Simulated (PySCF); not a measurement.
C₅H₁₃N₂PSi (SMILES CC[C@H](C#N)CN[SiH2]P)

```
atom    x (Å)    y (Å)    z (Å)
   C   2.9239  -0.3245   0.0899
   C   1.7016   0.4805   0.5138
   C   0.5814   0.4099  -0.5339
   C   1.0221   1.0073  -1.7696
   N   1.3730   1.5099  -2.7349
   C  -0.7076   1.1263  -0.0654
   N  -1.2591   0.5864   1.1488
  Si  -1.9847  -0.9718   1.2604
   P  -2.7913  -1.3915  -0.7851
   H   2.6621  -1.3709  -0.0538
   H   3.6979  -0.2656   0.8515
   H   3.3289   0.0597  -0.8437
   H   1.9839   1.5253   0.6672
   H   1.3166   0.0882   1.4581
   H   0.3303  -0.6410  -0.7288
   H  -0.5043   2.1932   0.0699
   H  -1.4623   1.0198  -0.8530
   H  -0.7957   0.9371   1.9724
   H  -2.9584  -0.8532   2.3468
   H  -1.0560  -2.0806   1.5531
   H  -3.8763  -0.5406  -0.6869
   H  -3.5365  -2.4845  -0.3878
```

Geometry: GFN2-xTB.

Theory: PBE0/pcSseg-1, SCF density, gas phase, non-relativistic (PySCF).

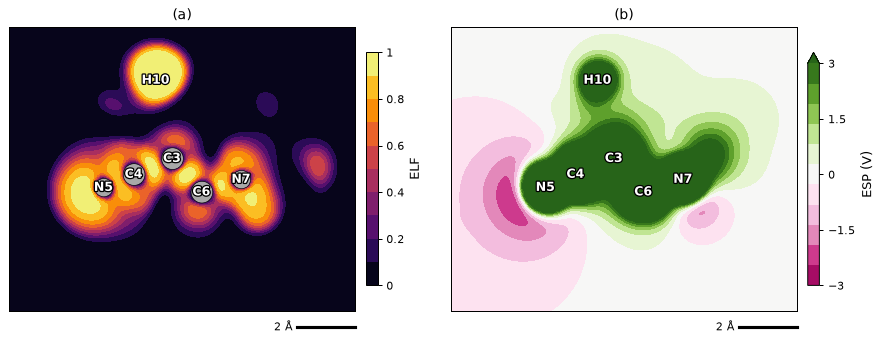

Figure 1. (a) ELF; (b) electrostatic potential on the plane of atoms C4, C3 and C6. Grey discs cover the atomic cores in the ELF map.

What does the map show?

- The section cuts through C, N and H sites.
- C–N (1.14 Å): the ELF peaks at about 0.85 between the atoms; a multiple bond.
- C–C (1.44 Å): the ELF peaks at about 0.95 between the atoms (localised, covalent bonding).
- C–C (1.55 Å): the ELF peaks at about 0.95 between the atoms: localised, covalent bonding.
- The ELF also peaks beside N7 and N5, away from the bonds: lone-pair regions.
- In this plane, outside the dense part of the molecule, the potential is most negative (−2.4 V) near N5.

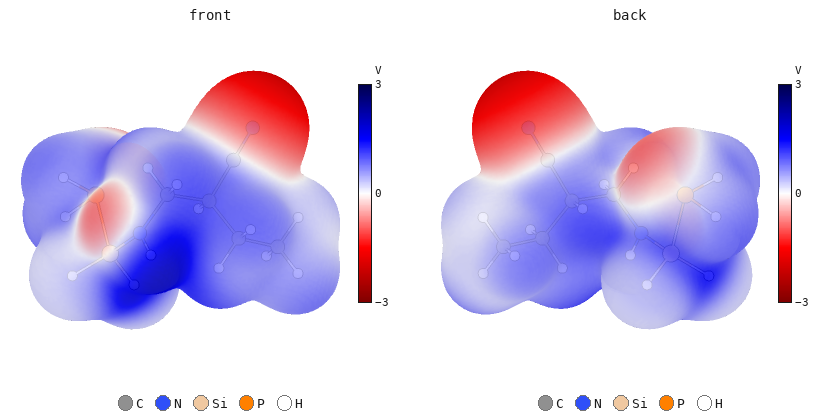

Figure 2. The electrostatic potential painted on the density surface at 0.002 e/bohr³, seen from the front and from behind; the colour scale runs from red (negative) to blue (positive).

Where is the surface potential most negative and most positive?

The most negative region (about −1.9 V) lies over N5, the most positive (about +2.0 V) over H18. N5 is a likely acceptor of a hydrogen bond.

What dipole moment does the calculation give?

Its dipole moment is 4.63 D.

Run time: the PBE0/pcSseg-1 NMR shielding run behind this (22 atoms in its input) took 69 s of wall time on one thread of Arm Neoverse V1, with a peak memory of 1.1 GiB. The host was shared with other jobs, which can slow a run.
